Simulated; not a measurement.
Single-point calculation of As

- system: As (4 atoms in the cell)
- method: DFT, PBE, dispersion d3bj, plane waves, PAW, no spin polarisation

The structure was made by a generator, so it may or may not be a known phase. Figures and captions count atoms from 1; the log counts them from 0 in places.

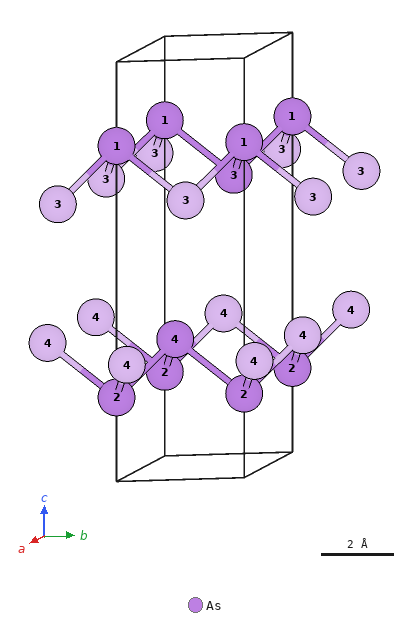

**Figure 1.** The input geometry (ball-and-stick view of the cell of the calculation, seen slightly off an axis; neighbours outside the cell are drawn fainter; atoms are numbered from 1 in the order of the input). Near neighbours in the crystal (not all of them lie inside the picture): As has 3 As at 2.50 Å.

Input file
```yaml
crystal:
  lattice:
    - [3.6082790127, 0.0, 0.0]
    - [-1.8041395064, 3.124861289, 0.0]
    - [0.0, 0.0, 12.0291921]
  atoms:
    - { symbol: As, position: [0.0, 0.0, 0.799666] }
    - { symbol: As, position: [0.0, 0.0, 0.200334] }
    - { symbol: As, position: [0.3333333333, 0.6666666667, 0.684066] }
    - { symbol: As, position: [0.6666666667, 0.3333333333, 0.315934] }
basis:
  ecutwfc: 420
kpoints:
  mp_grid: { grid: [12, 12, 4] }
hamiltonian:
  xc: pbe
  dispersion: d3bj
scf:
  occupations: { method: gaussian, width: 0.02 }
output:
  forces: true
  eigenvalues: true
  stress: true
```

Machine: 1 thread of Arm Neoverse V2, 24 GiB of memory available, shared host.

Run as:
```bash
dft run input.yaml --threads 1 --pin off --max-ram 3072MiB --backend cpu --events-out ev --progress --plain --runs-dir out
```

Output
```
Engine: dft, aarch64-unknown-linux-gnu
Pseudopotentials: kind: paw
Pseudopotential: As, paw, valence charge 15, recommended cutoff 420 eV (normal), As.paw
Functional definition: PBE
  parameter kappa = 0.804
  parameter beta = 0.06672455060314922
  exchange = pbe_x(kappa = kappa, mu = beta*pi^2/3)
  correlation = pbe_c(beta = beta)
Crystal: 4 atoms, lattice volume = 135.634 Å³
Basis set: ecut = 420 eV, 2609 PW (Γ), exchange–correlation on 50×50×162 points (8 copies of the dense FFT grid, shifted against one another)
Bands: 36, of which v1, the nominal top of the filled ones, is band 30 counted from 1 (29 counted from 0)
Symmetry: 12 space group operations
Space group: P-3m1 (ITA 164), of the structure as read, at distance tolerance 5.1e-5 Å
k-points: 69 of 576
Non-local potential: As, projectors of the file, l = 0: 2, l = 1: 2, l = 2: 3, l = 3: 1
PAW form: soft (Blöchl's): semilocal exchange-correlation on the pseudo side does not see the compensation charge
PAW one-centre angular grid: As, 590 points (default); XC on 64 Gauss nodes
Initial density: superposition of atomic densities (neutral atoms: chi_scale 0, normalization atom), corrected by the library's trained network
Initial wavefunctions: pseudopotential atomic-orbital guess
Functional: x = pbe(κ = 0.804, μ = 0.2195149727645171), c = pbe(β = 0.06672455060314922)
SCF iter   1: F=—  HF=-19425.576987 eV  |F-HF|=—  |Δ(HF+E_count)|=         —  Δρ=1.36e-3  dr2=2.91e-3  ethr=1.77e-3  ⟨swp⟩=6.7  Hψ=10009  notcnv=0
preconditioner: auto → Resta (q_TF=auto, 2.382 Å⁻¹)  ε∞=3.7  [insulator: Δε(μ)=1.338 eV  Ē_g=8.711 eV  σ=0.020 eV  W_gap=1.00  n_scr=38 (ndim 8)  ℏωp=14.3 eV  f_vac=0.295  D(μ)=0.00/eV (n_scr^D=0)  ε∞_Penn≈3.7]
SCF iter   2: F=—  HF=-19425.577054 eV  |F-HF|=—  |Δ(HF+E_count)|=   6.66e-5  Δρ=8.39e-4  dr2=1.21e-3  ethr=4.85e-6  ⟨swp⟩=2.6  Hψ=4344  notcnv=0  defer=124
SCF iter   3: F=—  HF=-19425.578031 eV  |F-HF|=—  |Δ(HF+E_count)|=   9.78e-4  Δρ=2.25e-4  dr2=2.69e-4  ethr=2.02e-6  ⟨swp⟩=2.9  Hψ=4643  notcnv=0  defer=55
automatic band count: iteration 3 solves 35 bands in place of 36: the levels show a gap, and the empty bands left out lie too high to hold charge; the band table lists the bands solved (type scf.n_extra_bands for more)
SCF iter   4: F=—  HF=-19425.577987 eV  |F-HF|=—  |Δ(HF+E_count)|=   4.43e-5  Δρ=1.31e-4  dr2=4.03e-5  ethr=4.49e-7  ⟨swp⟩=2.4  Hψ=4377  notcnv=0  defer=55
SCF iter   5: F=—  HF=-19425.578015 eV  |F-HF|=—  |Δ(HF+E_count)|=   2.78e-5  Δρ=5.55e-5  dr2=1.73e-5  ethr=6.72e-8  ⟨swp⟩=2.0  Hψ=4430  notcnv=0  defer=55
SCF iter   6: F=—  HF=-19425.578031 eV  |F-HF|=—  |Δ(HF+E_count)|=   1.63e-5  Δρ=2.95e-5  dr2=2.58e-6  ethr=2.88e-8  ⟨swp⟩=2.0  Hψ=2899  notcnv=0  defer=55
SCF iter   7: F=—  HF=-19425.578032 eV  |F-HF|=—  |Δ(HF+E_count)|=   1.08e-6  Δρ=7.31e-6  dr2=1.58e-7  ethr=4.30e-9  ⟨swp⟩=2.3  Hψ=4271  notcnv=0  defer=55
SCF iter   8: F=-19425.578033 eV  HF=-19425.578033 eV  |F-HF|=8.45e-9  |Δ(HF+E_count)|=   4.53e-7  Δρ=2.29e-6  dr2=1.27e-8  ethr=1.67e-10  ⟨swp⟩=6.9  Hψ=9077  notcnv=0
SCF 1 converged in 8 iterations: F = -19425.578033 eV  dr2 = 1.27e-8
  greatest PAW one-centre occupation: 0.999 electrons in one spin orbital (limit 2), on the As atom at site 3 (counted from 0), in its partial waves of l = 2
```

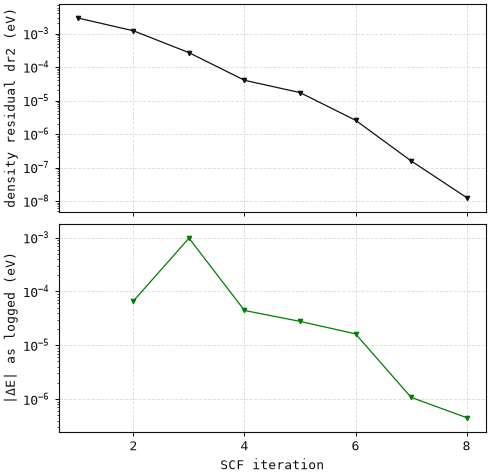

**Figure 2.** Convergence of the self-consistent field: density residual dr2 and size of the energy change against the SCF iteration. The residual falls at every step.

```
SCF converged after 8 iterations
Free energy (F): -19425.578033 eV
Harris-Foulkes:  -19425.578033 eV  (|F-HF|=8.45e-9)
Internal energy: -19425.578033 eV  (E = F + TS)
E sigma→0 (E₀):  -19425.578033 eV
Fermi energy:    4.933618 eV
--- Per-component energies (eV) ---
  E_band       = -1253.127905
  E_kinetic    = 407.792709
  E_local      = -10483.701064  (includes V_loc(G=0)·N_el)
  E_nonlocal   = -2682.961888
  E_hartree    = 5443.987622
  E_xc         = -315.220285
  E_vxc        = -314.320130  (∫ρ·V_xc dr)
  E_paw        = -7338.267336  (= ΣΔE_a)
  E_vpaw       = 932.087814  (= ΣTr[D̂ρ^β])
  E_aug_tail   = 0.000026  (compensation charges beyond the density's cutoff)
  E_ewald      = -4456.178672
  E_disp       = -1.029145  (pairwise vdW)
  E_smearing   = -0.000000  (= −TS)
  E_closure    = -0.000000  (closes the sum)
  Σ components = -19425.578033   (vs F -19425.578033, Δ=0.00e0)
--- Forces (eV/Å), atoms counted from 1 ---
  atom   1  As    -0.00000000     0.00000000    -0.00692359
  atom   2  As     0.00000000    -0.00000000     0.00692359
  atom   3  As     0.00000000    -0.00000000    -0.01397179
  atom   4  As    -0.00000000     0.00000000     0.01397179
  max |Σ_I F_I| component: 1.73e-18 eV/Å
--- Stress (GPa, compression-positive) ---
       -1.279295      -0.000000       0.000000
       -0.000000      -1.279295       0.000000
        0.000000      -0.000000      -0.994519
  P = ⅓ Tr σ = -1.1844 GPa (-11.844 kbar)
--- Band table (eV; the first three rows and the last of 69) ---
  k-point 0: bands = ["-30.9185", "-30.9185", "-30.9185", "-30.9185", "-30.8811", "-30.8811", "-30.8811", "-30.8811", "-30.8296", "-30.8296", "-30.8083", "-30.8083", "-30.8083", "-30.8083", "-30.7710", "-30.7710", "-30.7570", "-30.7570", "-30.7570", "-30.7570", "-9.2333", "-9.2188", "-3.0249", "-2.8591", "3.2388", "4.2171", "4.2171", "4.2184", "4.2184", "4.2189", "5.9509", "6.4243", "7.7163", "7.7163", "7.7252"]
  k-point 1: bands = ["-30.9185", "-30.9185", "-30.9185", "-30.9185", "-30.8811", "-30.8811", "-30.8811", "-30.8811", "-30.8296", "-30.8296", "-30.8083", "-30.8083", "-30.8083", "-30.8083", "-30.7710", "-30.7710", "-30.7570", "-30.7570", "-30.7570", "-30.7570", "-9.2315", "-9.2206", "-3.0039", "-2.8821", "3.3504", "4.0379", "4.2157", "4.2157", "4.2198", "4.2198", "6.0611", "6.3837", "7.7099", "7.7099", "7.7315"]
  k-point 2: bands = ["-30.9185", "-30.9185", "-30.9185", "-30.9185", "-30.8811", "-30.8811", "-30.8811", "-30.8811", "-30.8296", "-30.8296", "-30.8083", "-30.8083", "-30.8083", "-30.8083", "-30.7710", "-30.7710", "-30.7570", "-30.7570", "-30.7570", "-30.7570", "-9.2286", "-9.2235", "-2.9673", "-2.9206", "3.5828", "3.7440", "4.2150", "4.2150", "4.2206", "4.2206", "6.2201", "6.2862", "7.7061", "7.7061", "7.7353"]
  k-point 68: bands = ["-30.9176", "-30.9176", "-30.8656", "-30.8656", "-30.8645", "-30.8645", "-30.8516", "-30.8516", "-30.8319", "-30.8319", "-30.8274", "-30.8274", "-30.8265", "-30.8265", "-30.7886", "-30.7886", "-30.7877", "-30.7877", "-30.7608", "-30.7608", "-5.7024", "-5.6984", "-5.6984", "-5.6923", "-0.1128", "-0.1128", "2.2035", "2.2445", "2.2445", "2.2898", "6.2349", "6.2349", "8.7682", "8.8156", "8.8301"]
```

Key numbers

| quantity | value |
| --- | --- |
| outcome | converged |
| space group (tolerance 0.01 Å) | P-3m1 (164) |
| electrons treated | 60 |
| free energy | −19425.5780 eV |
| Fermi energy | 4.934 eV |
| gap on the k-point mesh | 1.34 eV |
| pressure | −1.18 GPa |
| largest force (length of the vector) | 0.014 eV/Å |
| wall time | 14 s |
| peak memory | 0.49 GiB |

Remarks

Settings chosen away from the usual ones: hamiltonian.dispersion set to d3bj.
